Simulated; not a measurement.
# The perfect (4,0) GaN nanotube

What gap, if any, does the (4,0) GaN nanotube have, and how does it change under strain?

Program: an electronic-structure code. Level of theory: DFT PBE, plane waves, PAW; relaxation of a wire's period, in the first sound run; inputs show where later runs differ. Results are calculated unless marked as measured.

## (1) Starting point

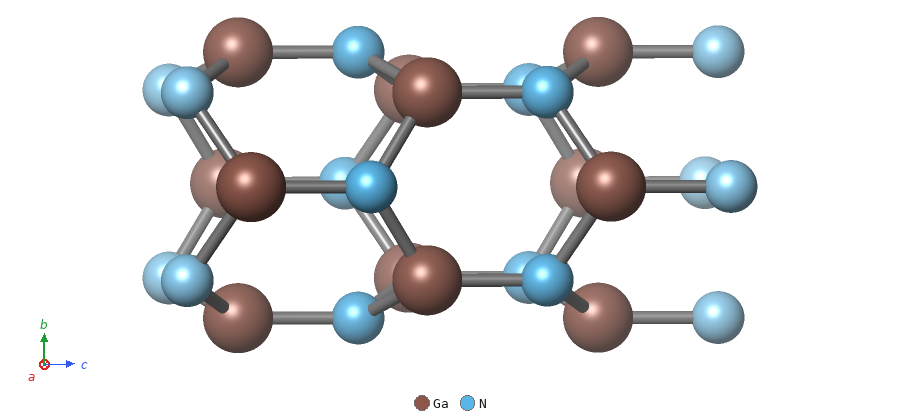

Start, viewed from the side, with the c axis across the page; gallium brown, nitrogen blue. Some periodic images of atoms are drawn too.

The cell holds 16 atoms: 8 Ga and 8 N. Cell: a = 10.880 Å, b = 10.880 Å, c = 5.550 Å, α = 90.0°, β = 90.0°, γ = 90.0°. Vacuum lies along a and b. The structure's axis is c.

As a file:

```xyz
16
Lattice="10.8800 0.0000 0.0000 0.0000 10.8800 0.0000 0.0000 0.0000 5.5500" Properties=species:S:1:pos:R:3
Ga    3.4000    5.4399    0.0000
Ga    5.4399    7.4798    0.0000
Ga    5.4399    3.4000    0.0000
Ga    7.4798    5.4399    0.0000
N     3.4000    5.4399    1.8500
N     5.4399    7.4798    1.8500
N     5.4399    3.4000    1.8500
N     7.4798    5.4399    1.8500
Ga    3.9975    6.8824    2.7750
Ga    3.9975    3.9975    2.7750
Ga    6.8824    6.8824    2.7750
Ga    6.8824    3.9975    2.7750
N     3.9975    6.8824    4.6250
N     3.9975    3.9975    4.6250
N     6.8824    6.8824    4.6250
N     6.8824    3.9975    4.6250
```

## (2) The relaxed wire

Band widths follow the bond lengths, so the wire is relaxed first. The atoms and the third cell vector are free; the box across stays fixed as vacuum. A Fermi-Dirac smearing is set since the result may be a metal. The pressure printed is a third of the stress's trace over the whole box, vacuum included; only the stress along the axis is relaxed.

File input.yaml:

```yaml
crystal:
  lattice:
    - [10.88, 0.0, 0.0]
    - [0.0, 10.88, 0.0]
    - [0.0, 0.0, 5.55]
  atoms:
    - { symbol: Ga, position: [0.3125, 0.499992363, 0.0] }
    - { symbol: Ga, position: [0.499992363, 0.687484727, 0.0] }
    - { symbol: Ga, position: [0.499992363, 0.3125, 0.0] }
    - { symbol: Ga, position: [0.687484727, 0.499992363, 0.0] }
    - { symbol: "N", position: [0.3125, 0.499992363, 0.333333333] }
    - { symbol: "N", position: [0.499992363, 0.687484727, 0.333333333] }
    - { symbol: "N", position: [0.499992363, 0.3125, 0.333333333] }
    - { symbol: "N", position: [0.687484727, 0.499992363, 0.333333333] }
    - { symbol: Ga, position: [0.367415242, 0.632569485, 0.5] }
    - { symbol: Ga, position: [0.367415242, 0.367415242, 0.5] }
    - { symbol: Ga, position: [0.632569485, 0.632569485, 0.5] }
    - { symbol: Ga, position: [0.632569485, 0.367415242, 0.5] }
    - { symbol: "N", position: [0.367415242, 0.632569485, 0.833333333] }
    - { symbol: "N", position: [0.367415242, 0.367415242, 0.833333333] }
    - { symbol: "N", position: [0.632569485, 0.632569485, 0.833333333] }
    - { symbol: "N", position: [0.632569485, 0.367415242, 0.833333333] }
kpoints:
  mp_grid: { grid: [1, 1, 15] }
scf:
  occupations: { method: fermi_dirac, width: 0.05 }
hamiltonian:
  xc: pbe
relax:
  cell: { fix: [a, b, alpha, beta, gamma] }
  max_steps: 45
  f_tol: 0.03
```

Started as:

```bash
$ dft run input.yaml --threads 4 --pin off --max-ram 16384MiB --backend cpu --events-out ev --progress --plain --runs-dir out
```

Numbers of over 12 decimals in the logs are rounded to 6 here.

The log of the run:

```text
Engine: dft, x86_64-unknown-linux-gnu
Pseudopotentials: kind: paw
Pseudopotential: Ga, paw, valence charge 13, recommended cutoff 420 eV (normal), Ga.paw
Pseudopotential: N, paw, valence charge 5, recommended cutoff 420 eV (normal), N.paw
Functional definition: PBE
  parameter kappa = 0.804
  parameter beta = 0.066725
  exchange = pbe_x(kappa = kappa, mu = beta*pi^2/3)
  correlation = pbe_c(beta = beta)
Crystal: 16 atoms, lattice volume = 656.978 Å³
Basis set: ecut = 420 eV, 12859 PW (Γ), exchange–correlation on 150×150×80 points (8 copies of the dense FFT grid, shifted against one another)
Bands: 88, of which v1, the nominal top of the filled ones, is band 72 counted from 1 (71 counted from 0)
Symmetry: 8 space group operations
Space group: P4mm (ITA 99), of the structure as read, at distance tolerance 8.7e-5 Å
k-points: 8 of 15 (time reversal used)
Non-local potential: Ga, projectors of the file, l = 0: 2, l = 1: 2, l = 2: 3, l = 3: 1
Non-local potential: N, projectors of the file, l = 0: 2, l = 1: 2, l = 2: 1
PAW form: soft (Blöchl's): semilocal exchange-correlation on the pseudo side does not see the compensation charge
PAW one-centre angular grid: Ga, 590 points (default); XC on 64 Gauss nodes
PAW one-centre angular grid: N, 110 points (default); XC on 64 Gauss nodes
Initial density: superposition of atomic densities (neutral atoms: chi_scale 0, normalization atom), corrected by the library's trained network
Initial wavefunctions: pseudopotential atomic-orbital guess
Functional: x = pbe(κ = 0.804, μ = 0.219515), c = pbe(β = 0.066725)
SCF iter   1: F=—  HF=-33331.263941 eV  |F-HF|=—  |Δ(HF+E_count)|=         —  Δρ=2.65e-3  dr2=4.54e-2  ethr=1.77e-3  ⟨swp⟩=6.5  Hψ=2938  notcnv=0  defer=25
preconditioner: auto → Resta (q_TF=auto, 2.118 Å⁻¹)  ε∞=2.4  [insulator: Δε(μ)=1.277 eV  Ē_g=14.512 eV  σ=0.050 eV  W_gap=1.00  n_scr=102 (ndim 8)  ℏωp=17.4 eV  f_vac=0.629  D(μ)=0.00/eV (n_scr^D=0)  ε∞_Penn≈2.4  vacuum switching on, ρ_ref=1.5e-2 e/Å³]
SCF iter   2: F=—  HF=-33331.266583 eV  |F-HF|=—  |Δ(HF+E_count)|=   2.64e-3  Δρ=1.37e-3  dr2=8.13e-3  ethr=3.15e-5  ⟨swp⟩=2.0  Hψ=1068  notcnv=0  defer=62
SCF iter   3: F=—  HF=-33331.269128 eV  |F-HF|=—  |Δ(HF+E_count)|=   2.55e-3  Δρ=5.62e-4  dr2=2.54e-3  ethr=5.65e-6  ⟨swp⟩=2.0  Hψ=1267  notcnv=0  defer=62
SCF iter   4: F=—  HF=-33331.269313 eV  |F-HF|=—  |Δ(HF+E_count)|=   1.84e-4  Δρ=1.56e-4  dr2=1.78e-4  ethr=1.76e-6  ⟨swp⟩=2.0  Hψ=919  notcnv=0  defer=62
SCF iter   5: F=—  HF=-33331.269343 eV  |F-HF|=—  |Δ(HF+E_count)|=   3.07e-5  Δρ=8.52e-5  dr2=4.82e-5  ethr=1.23e-7  ⟨swp⟩=2.0  Hψ=1218  notcnv=0  defer=62
SCF iter   6: F=—  HF=-33331.269055 eV  |F-HF|=—  |Δ(HF+E_count)|=   2.88e-4  Δρ=2.90e-5  dr2=5.28e-6  ethr=3.35e-8  ⟨swp⟩=2.0  Hψ=856  notcnv=0  defer=62
SCF iter   7: F=—  HF=-33331.269057 eV  |F-HF|=—  |Δ(HF+E_count)|=   2.24e-6  Δρ=9.31e-6  dr2=3.96e-7  ethr=3.66e-9  ⟨swp⟩=2.0  Hψ=1218  notcnv=0  defer=62
SCF iter   8: F=-33331.269058 eV  HF=-33331.269058 eV  |F-HF|=4.23e-8  |Δ(HF+E_count)|=   1.38e-7  Δρ=2.84e-6  dr2=4.33e-8  ethr=6.94e-11  ⟨swp⟩=4.4  Hψ=2468  notcnv=0
SCF 1 converged in 8 iterations: F = -33331.269058 eV  dr2 = 4.33e-8
  greatest PAW one-centre occupation: 0.996 electrons in one spin orbital (limit 2), on the Ga atom at site 11 (counted from 0), in its partial waves of l = 2
relax step   1: F+E_penalty+E_count = -33331.26905759 eV  Δ(F+E_penalty+E_count) = +0.000e0 eV  max|allowed force component| = 2.148e0 eV/Å  Δτ_max = 0.0000 Å  P = +3.807 GPa  Ω = 656.978 Å³  fix = [a, b, alpha, beta, gamma]  reactions: a +5.162, b +5.162 GPa  (8 SCF iters, dr2 threshold 1.00e-7 eV, accepted)
Crystal: 16 atoms, lattice volume = 643.835 Å³
Basis set: ecut = 420 eV, 12643 PW (Γ), exchange–correlation on 150×150×80 points (8 copies of the dense FFT grid, shifted against one another)
Initial density: handed on by an earlier stage of this run
Initial wavefunctions: those handed on with the density
iter 1 solved again at ethr=1.38e-3 eV; its pass at ethr=3.10e-3 eV (dr2=1.99e0 eV) is discarded
SCF iter   1: F=—  HF=-33333.759211 eV  |F-HF|=—  |Δ(HF+E_count)|=         —  Δρ=1.36e-2  dr2=1.99e0  ethr=1.38e-3  ⟨swp⟩=2.6  Hψ=3545  notcnv=0
preconditioner: auto → Resta (q_TF=auto, 2.126 Å⁻¹)  ε∞=2.5  [insulator: Δε(μ)=1.444 eV  Ē_g=14.484 eV  σ=0.050 eV  W_gap=1.00  n_scr=102 (ndim 8)  ℏωp=17.6 eV  f_vac=0.612  D(μ)=0.00/eV (n_scr^D=0)  ε∞_Penn≈2.5  vacuum switching on, ρ_ref=1.5e-2 e/Å³]
SCF iter   2: F=—  HF=-33333.205146 eV  |F-HF|=—  |Δ(HF+E_count)|=   5.54e-1  Δρ=5.46e-3  dr2=1.41e-1  ethr=1.38e-3  ⟨swp⟩=4.0  Hψ=1209  notcnv=0  defer=3
SCF iter   3: F=—  HF=-33333.177185 eV  |F-HF|=—  |Δ(HF+E_count)|=   2.80e-2  Δρ=1.72e-3  dr2=1.16e-2  ethr=9.77e-5  ⟨swp⟩=3.2  Hψ=1427  notcnv=0  defer=24
SCF iter   4: F=—  HF=-33333.177717 eV  |F-HF|=—  |Δ(HF+E_count)|=   5.32e-4  Δρ=8.42e-4  dr2=3.83e-3  ethr=8.06e-6  ⟨swp⟩=2.0  Hψ=1245  notcnv=0  defer=24
SCF iter   5: F=—  HF=-33333.175907 eV  |F-HF|=—  |Δ(HF+E_count)|=   1.81e-3  Δρ=1.71e-4  dr2=1.40e-4  ethr=2.66e-6  ⟨swp⟩=2.0  Hψ=1247  notcnv=0  defer=24
SCF iter   6: F=—  HF=-33333.175686 eV  |F-HF|=—  |Δ(HF+E_count)|=   2.21e-4  Δρ=1.02e-4  dr2=7.37e-5  ethr=9.69e-8  ⟨swp⟩=2.0  Hψ=1255  notcnv=0  defer=24
SCF iter   7: F=—  HF=-33333.175664 eV  |F-HF|=—  |Δ(HF+E_count)|=   2.20e-5  Δρ=2.38e-5  dr2=9.09e-6  ethr=5.12e-8  ⟨swp⟩=2.0  Hψ=1208  notcnv=0  defer=24
SCF iter   8: F=-33333.175663 eV  HF=-33333.175663 eV  |F-HF|=1.14e-7  |Δ(HF+E_count)|=   1.34e-6  Δρ=7.56e-6  dr2=4.84e-7  ethr=1.11e-9  ⟨swp⟩=5.0  Hψ=2641  notcnv=0
SCF 2 converged in 8 iterations: F = -33333.175663 eV  dr2 = 4.84e-7
  greatest PAW one-centre occupation: 0.996 electrons in one spin orbital (limit 2), on the Ga atom at site 9 (counted from 0), in its partial waves of l = 2
relax step   2: F+E_penalty+E_count = -33333.17566271 eV  Δ(F+E_penalty+E_count) = -1.907e0 eV  max|allowed force component| = 8.686e-1 eV/Å  Δτ_max = 0.1745 Å  P = +1.590 GPa  Ω = 643.835 Å³  energy of the carried Pulay correction = +1.076e-2 eV  fix = [a, b, alpha, beta, gamma]  reactions: a +2.032, b +2.032 GPa  (8 SCF iters, dr2 threshold 1.60e-6 eV, accepted)
Crystal: 16 atoms, lattice volume = 637.382 Å³
Basis set: ecut = 420 eV, 12513 PW (Γ), exchange–correlation on 150×150×80 points (8 copies of the dense FFT grid, shifted against one another)
iter 1 solved again at ethr=7.13e-4 eV; its pass at ethr=3.10e-3 eV (dr2=1.03e0 eV) is discarded
SCF iter   1: F=—  HF=-33333.806809 eV  |F-HF|=—  |Δ(HF+E_count)|=         —  Δρ=9.55e-3  dr2=1.01e0  ethr=7.13e-4  ⟨swp⟩=3.4  Hψ=3268  notcnv=0
[...]
relax step   4: F+E_penalty+E_count = -33333.53271278 eV  Δ(F+E_penalty+E_count) = -2.327e-2 eV  max|allowed force component| = 1.160e-1 eV/Å  Δτ_max = 0.0412 Å  P = -0.242 GPa  Ω = 637.619 Å³  energy of the carried Pulay correction = +1.592e-2 eV  fix = [a, b, alpha, beta, gamma]  reactions: a -0.179, b -0.179 GPa  (6 SCF iters, dr2 threshold 1.60e-6 eV, accepted)
[...]
relax step   5: F+E_penalty+E_count = -33333.53995664 eV  Δ(F+E_penalty+E_count) = -7.244e-3 eV  max|allowed force component| = 7.140e-2 eV/Å  Δτ_max = 0.0147 Å  P = +0.044 GPa  Ω = 637.457 Å³  energy of the carried Pulay correction = +1.605e-2 eV  fix = [a, b, alpha, beta, gamma]  reactions: a -0.009, b -0.009 GPa  (6 SCF iters, dr2 threshold 8.41e-7 eV, accepted)
[...]
relax step   6: F+E_penalty+E_count = -33333.54099583 eV  Δ(F+E_penalty+E_count) = -1.039e-3 eV  max|allowed force component| = 3.053e-3 eV/Å  Δτ_max = 0.0022 Å  P = +0.022 GPa  Ω = 637.497 Å³  energy of the carried Pulay correction = +1.602e-2 eV  fix = [a, b, alpha, beta, gamma]  reactions: a +0.038, b +0.038 GPa  (5 SCF iters, dr2 threshold 3.19e-7 eV, accepted)
[...]
relax step   7: F+E_penalty+E_count = -33333.52850266 eV  Δ(F+E_penalty+E_count) = +1.249e-2 eV  max|allowed force component| = 3.786e-3 eV/Å  Δτ_max = 0.0000 Å  P = -0.002 GPa  Ω = 637.497 Å³  fix = [a, b, alpha, beta, gamma]  reactions: a +0.026, b +0.026 GPa  stress off target by 5.86e-2 GPa on what of the cell is left free  SCF on the basis re-selected at this cell (its energy is not comparable with the rows above)  (7 SCF iters)
[...]
relax step   8: F+E_penalty+E_count = -33333.52899204 eV  Δ(F+E_penalty+E_count) = -4.894e-4 eV  max|allowed force component| = 9.089e-4 eV/Å  Δτ_max = 0.0011 Å  P = +0.023 GPa  Ω = 636.985 Å³  energy of the carried Pulay correction = +4.264e-4 eV  fix = [a, b, alpha, beta, gamma]  reactions: a +0.025, b +0.025 GPa  (6 SCF iters, dr2 threshold 8.58e-9 eV, accepted)
iter 1 solved again at ethr=6.97e-8 eV; its pass at ethr=3.10e-3 eV (dr2=1.00e-4 eV) is discarded
SCF iter   1: F=—  HF=-33333.529018 eV  |F-HF|=—  |Δ(HF+E_count)|=         —  Δρ=1.79e-6  dr2=6.58e-9  ethr=6.97e-8  ⟨swp⟩=4.0  Hψ=5324  notcnv=0
eigensolver tolerance schedule: the retry pair's looser diagonalisation over-reported the residual by 15254.41 of it (diagonalisation noise at 0.52 of the residual, at the tolerance the schedule requests for it); recorded, not acted on — ethr = c·dr2/N_el stays at c = 1.0e-1
preconditioner: auto → Resta (q_TF=auto, 2.129 Å⁻¹)  ε∞=2.5  [insulator: Δε(μ)=1.661 eV  Ē_g=14.627 eV  σ=0.050 eV  W_gap=1.00  n_scr=102 (ndim 8)  ℏωp=17.7 eV  f_vac=0.609  D(μ)=0.00/eV (n_scr^D=0)  ε∞_Penn≈2.5  vacuum switching on, ρ_ref=1.6e-2 e/Å³]
SCF iter   2: F=—  HF=-33333.528812 eV  |F-HF|=—  |Δ(HF+E_count)|=   2.06e-4  Δρ=1.07e-6  dr2=3.23e-9  ethr=4.57e-12  ⟨swp⟩=3.5  Hψ=1928  notcnv=0
SCF iter   3: F=—  HF=-33333.528812 eV  |F-HF|=—  |Δ(HF+E_count)|=   2.46e-9  Δρ=5.93e-7  dr2=8.11e-10  ethr=2.24e-12  ⟨swp⟩=2.0  Hψ=884  notcnv=0
SCF iter   4: F=—  HF=-33333.528812 eV  |F-HF|=—  |Δ(HF+E_count)|=   1.41e-9  Δρ=2.19e-7  dr2=2.27e-10  ethr=1.00e-12  ⟨swp⟩=2.0  Hψ=887  notcnv=0
SCF iter   5: F=-33333.528812 eV  HF=-33333.528812 eV  |F-HF|=1.46e-11  |Δ(HF+E_count)|=  1.89e-10  Δρ=7.77e-8  dr2=2.08e-11  ethr=1.00e-12  ⟨swp⟩=4.0  Hψ=2458  notcnv=0
SCF 9 converged in 5 iterations: F = -33333.528812 eV  dr2 = 2.08e-11
relax step   9: F+E_penalty+E_count = -33333.52881156 eV  Δ(F+E_penalty+E_count) = +1.805e-4 eV  max|allowed force component| = 8.707e-4 eV/Å  Δτ_max = 0.0000 Å  P = +0.022 GPa  Ω = 636.985 Å³  fix = [a, b, alpha, beta, gamma]  reactions: a +0.025, b +0.025 GPa  stress off target by 1.69e-2 GPa on what of the cell is left free  SCF on the basis re-selected at this cell (its energy is not comparable with the rows above)  (5 SCF iters)
basis re-selected at this cell: Δ(F+E_penalty+E_count) = +1.805e-4 eV, ΔP = -0.001 GPa vs the last step (what re-selecting the basis moved, of the pressure what is left beyond the Pulay correction that the steps carried, after the strain that the cell walked since its last selection, with what the two solves' SCF thresholds leave and, on support functions, any second-order correction that the steps lacked; it is no m [...]
SCF converged after 5 iterations
Free energy (F): -33333.528812 eV
Harris-Foulkes:  -33333.528812 eV  (|F-HF|=1.46e-11)
Internal energy: -33333.528811 eV  (E = F + TS)
E sigma→0 (E₀):  -33333.528812 eV
Entropy (-TS):   -0.000000 eV (-0.000 meV/atom)
Fermi energy:    -0.436577 eV
--- Per-component energies (eV) ---
  E_band       = -1598.361053
  E_kinetic    = 1949.642294
  E_local      = -50834.147034  (includes V_loc(G=0)·N_el)
  E_nonlocal   = 3784.027616
  E_hartree    = 24015.997322
  E_xc         = -1021.426979
  E_vxc        = -1059.148350  (∫ρ·V_xc dr)
  E_paw        = -16945.417726  (= ΣΔE_a)
  E_vpaw       = -3470.730090  (= ΣTr[D̂ρ^β])
  E_aug_tail   = -0.000238  (compensation charges beyond the density's cutoff)
  E_ewald      = 5717.795934
  E_smearing   = -0.000000  (= −TS)
  E_closure    = -0.000000  (closes the sum)
  Σ components = -33333.528812   (vs F -33333.528812, Δ=0.00e0)
--- Forces (eV/Å), atoms counted from 1 ---
  atom   1  Ga    -0.00083899    -0.00000000     0.00087031
  atom   2  Ga     0.00000000     0.00083899     0.00087031
  atom   3  Ga     0.00000000    -0.00083899     0.00087031
  atom   4  Ga     0.00083899    -0.00000000     0.00087031
  atom   5  N     -0.00044828     0.00000000    -0.00010546
  atom   6  N     -0.00000000     0.00044828    -0.00010546
  atom   7  N     -0.00000000    -0.00044828    -0.00010546
  atom   8  N      0.00044828     0.00000000    -0.00010546
  atom   9  Ga    -0.00032810     0.00032810    -0.00072304
  atom  10  Ga    -0.00032810    -0.00032810    -0.00072304
  atom  11  Ga     0.00032810     0.00032810    -0.00072304
  atom  12  Ga     0.00032810    -0.00032810    -0.00072304
  atom  13  N     -0.00065484     0.00065484    -0.00004346
  atom  14  N     -0.00065484    -0.00065484    -0.00004346
  atom  15  N      0.00065484     0.00065484    -0.00004346
  atom  16  N      0.00065484    -0.00065484    -0.00004346
  max |Σ_I F_I| component: 6.61e-6 eV/Å
--- Stress (GPa, compression-positive) ---
        0.024811       0.000000       0.000000
        0.000000       0.024811       0.000000
        0.000000       0.000000       0.016850
  P = ⅓ Tr σ = 0.0222 GPa (0.222 kbar)
--- Relaxed structure (7 steps of the walk, 7 accepted, 2 SCFs on fresh bases) ---
  F+E_penalty+E_count = -33333.52881156 eV   max|allowed force component| = 8.707e-4 eV/Å   (the final SCF, on the basis selected at the relaxed cell)
  cell:  # Å, volume = 636.9846 Å³
    - [10.88, 0.0, 0]
    - [0.0, 10.88, 0.0]
    - [0, 0.0, 5.381101]
  atoms:
    - { symbol: Ga, position: [0.308130, 0.499992, -0.00525808] }
    - { symbol: Ga, position: [0.499992, 0.691854, -0.00525808] }
    - { symbol: Ga, position: [0.499992, 0.308130, -0.00525808] }
    - { symbol: Ga, position: [0.691854, 0.499992, -0.00525808] }
    - { symbol: N, position: [0.286041, 0.499992, 0.338566] }
    - { symbol: N, position: [0.499992, 0.713944, 0.338566] }
    - { symbol: N, position: [0.499992, 0.286041, 0.338566] }
    - { symbol: N, position: [0.713944, 0.499992, 0.338566] }
    - { symbol: Ga, position: [0.364286, 0.635699, 0.494777] }
    - { symbol: Ga, position: [0.364286, 0.364286, 0.494777] }
    - { symbol: Ga, position: [0.635699, 0.635699, 0.494777] }
    - { symbol: Ga, position: [0.635699, 0.364286, 0.494777] }
    - { symbol: N, position: [0.348686, 0.651299, 0.838582] }
    - { symbol: N, position: [0.348686, 0.348686, 0.838582] }
    - { symbol: N, position: [0.651299, 0.651299, 0.838582] }
    - { symbol: N, position: [0.651299, 0.348686, 0.838582] }
```

It took 61 s on 4 threads of Intel Xeon Platinum 8375C at 2.90GHz (Ice Lake), shared host; peak memory 1.5 GiB; 3.8 min of CPU time.

Relaxation path:

```csv
step,energy less that of the first step (eV),largest force component (eV/Å),pressure (GPa),volume (Å³)
1,0.0000,2.1476,3.81,656.98
2,-1.9066,0.8686,1.59,643.83
3,-2.2404,0.2695,0.28,637.38
4,-2.2637,0.1160,-0.24,637.62
5,-2.2709,0.0714,0.04,637.46
6,-2.2719,0.0031,0.02,637.50
7*,-2.2594,0.0038,0.00,637.50
8,-2.2599,0.0009,0.02,636.98
9*,-2.2598,0.0009,0.02,636.98
```

Relaxation steps marked * repeat the geometry before them on a plane-wave basis chosen anew for their cell, so energy and pressure can jump there.

Forces are held to the 8 operations that the run works with; a distortion that breaks them can't arise in this run.

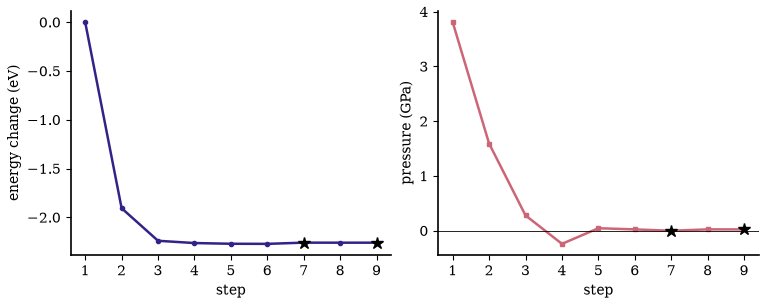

Energy and pressure along the relaxation. Stars mark steps on a basis chosen anew.

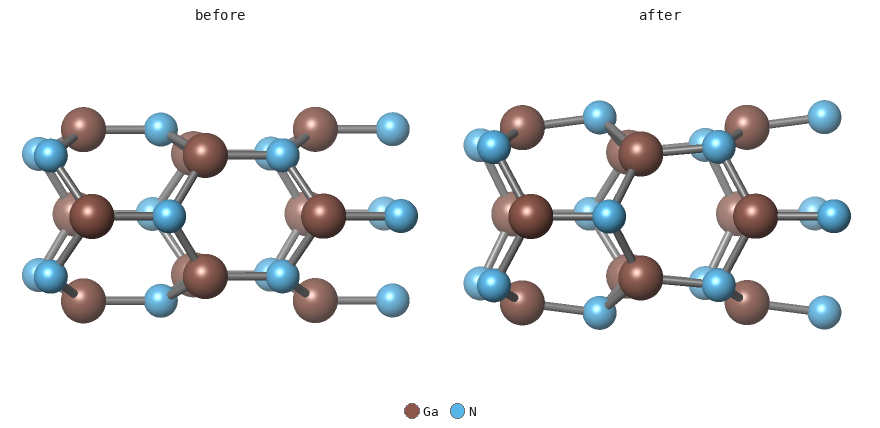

Before and after, at one scale.

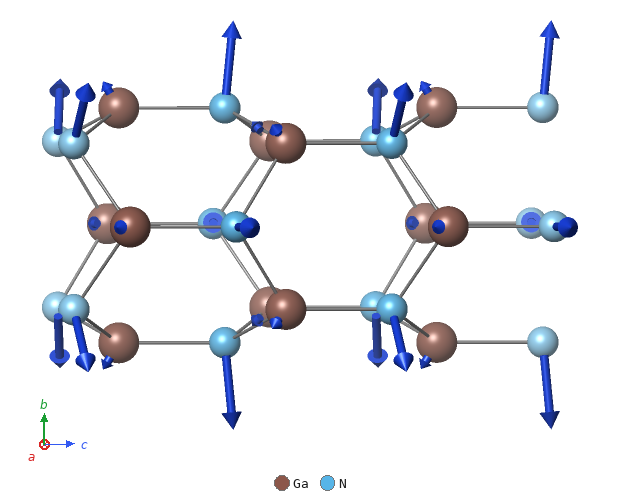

Displacements in the relaxation, exaggerated, measured against the changing cell; the longest in the cell stands for 0.29 Å. Some periodic images of atoms are drawn too.

| cell as run | before | after | change |
| --- | --- | --- | --- |
| c (Å) | 5.550 | 5.381 | -3.0 % |

The atoms that moved most (Å, along periodic axes as changes of fractional coordinates times the final cell, across vacuum about the mean position):

| atom | dx | dy | dz | length |
| --- | --- | --- | --- | --- |
| N14 | -0.204 | -0.204 | 0.028 | 0.290 |
| N13 | -0.204 | 0.204 | 0.028 | 0.290 |
| N16 | 0.204 | -0.204 | 0.028 | 0.290 |
| N15 | 0.204 | 0.204 | 0.028 | 0.290 |
| N5 | -0.288 | 0.000 | 0.028 | 0.289 |
| N7 | 0.000 | -0.288 | 0.028 | 0.289 |
| N6 | 0.000 | 0.288 | 0.028 | 0.289 |
| N8 | 0.288 | 0.000 | 0.028 | 0.289 |

Final coordinates:

```xyz
16
Lattice="10.8800 0.0000 0.0000 0.0000 10.8800 0.0000 0.0000 0.0000 5.3811" Properties=species:S:1:pos:R:3
Ga    3.3525    5.4399   -0.0283
Ga    5.4399    7.5274   -0.0283
Ga    5.4399    3.3525   -0.0283
Ga    7.5274    5.4399   -0.0283
N     3.1121    5.4399    1.8219
N     5.4399    7.7677    1.8219
N     5.4399    3.1121    1.8219
N     7.7677    5.4399    1.8219
Ga    3.9634    6.9164    2.6624
Ga    3.9634    3.9634    2.6624
Ga    6.9164    6.9164    2.6624
Ga    6.9164    3.9634    2.6624
N     3.7937    7.0861    4.5125
N     3.7937    3.7937    4.5125
N     7.0861    7.0861    4.5125
N     7.0861    3.7937    4.5125
```

Numbers from this step:

| Quantity | Value |
| --- | --- |
| cell length along the wire | 5.381 Å |

The cell's length comes to 5.381 Å with spin left out.

(Part 1 of 3 ends here.)

[Logs are printed without paths, hosts, clocks, repeated set-up lines and the standing remarks that a program may print on its own settings, such as how far it seeks lower states.]

[Hosts, paths, dates, database ids (printed as entryN), source tags and the programs' standing remarks are cut or masked in the printed files.]
